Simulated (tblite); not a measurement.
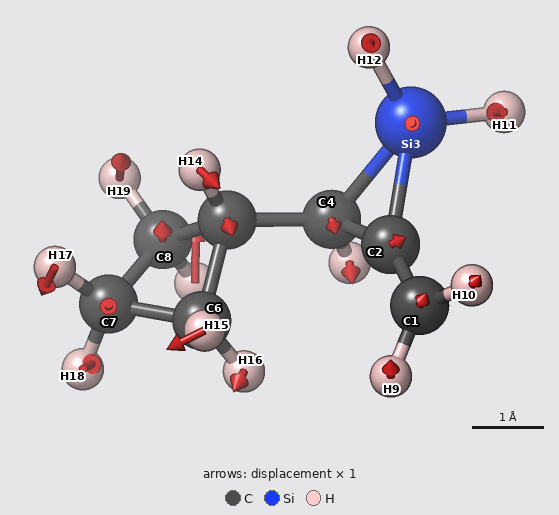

A relaxation of C$_{7}$H$_{12}$Si. The starting structure is drawn; red arrows show the displacements, at their true length. The two geometries are superimposed by the best rigid fit.

A ball-and-stick model, seen at a tilt.

Method: tblite, GFN2-xTB geometry optimisation, gas phase. 

> Which element moves most?

Hydrogen: up to 0.83 Å, against 0.38 Å for carbon.

> What happened in the run?

The energy falls by 22.3 kcal/mol in 108 geometry steps. The largest move after the best rigid fit is that of an H atom, 0.83 Å. By element the largest moves are H 0.83 Å, C 0.38 Å, Si 0.27 Å. Near-neighbour distances that change, for instance: C–Si 1.857 → 1.909 Å, C–C 1.361 → 1.314 Å, C–C 1.490 → 1.535 Å, C–H 1.118 → 1.088 Å. Bond angles that change, for instance: C–C–C 152.5° → 136.9°, C–C–Si 141.0° → 154.4°, C–C–C 107.0° → 116.5°. Among other motions, torsion angles change about C–C by about 25°, C–C by about 25°, C–C by about 20°. Cost: 0.86 s on 1 thread of Arm Neoverse V1, on a shared host.
